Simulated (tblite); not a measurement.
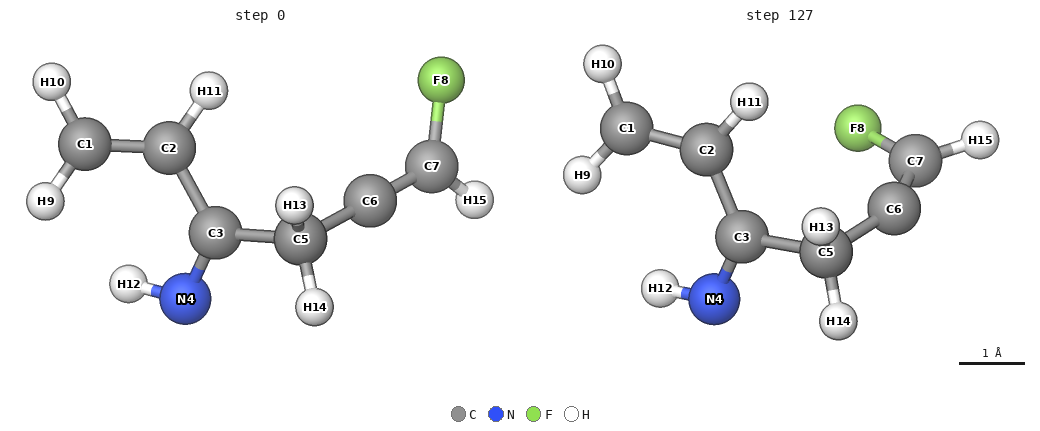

The structure of C₆H₇FN (multiplicity 2) before (left) and after (right) a relaxation, at one scale.

The picture is a ball-and-stick view, seen face on.

Level of theory: GFN2-xTB geometry optimisation, gas phase (tblite 0.8.0). 

### Describe what moved and what it gained.

F8 moves most after the best rigid fit: 1.98 Å. By element the largest moves are F 1.98 Å, H 1.02 Å, C 0.57 Å, N 0.18 Å. Among the contacts that change: C3–N4 1.303 → 1.259 Å, C7–F8 1.350 → 1.385 Å, C2–C3 1.498 → 1.466 Å, C5–C6 1.468 → 1.445 Å. Among the angles between lasting bonds that change: C5–C6–C7 179.5° → 147.4°, C2–C3–N4 121.6° → 128.8°, C3–N4–H12 111.0° → 116.6°. Groups turn about C2–C3 by about 25°. The energy falls by 38.5 kJ/mol in 127 geometry steps. Cost: 0.75 s on 1 thread of Arm Neoverse V1, on a shared host.
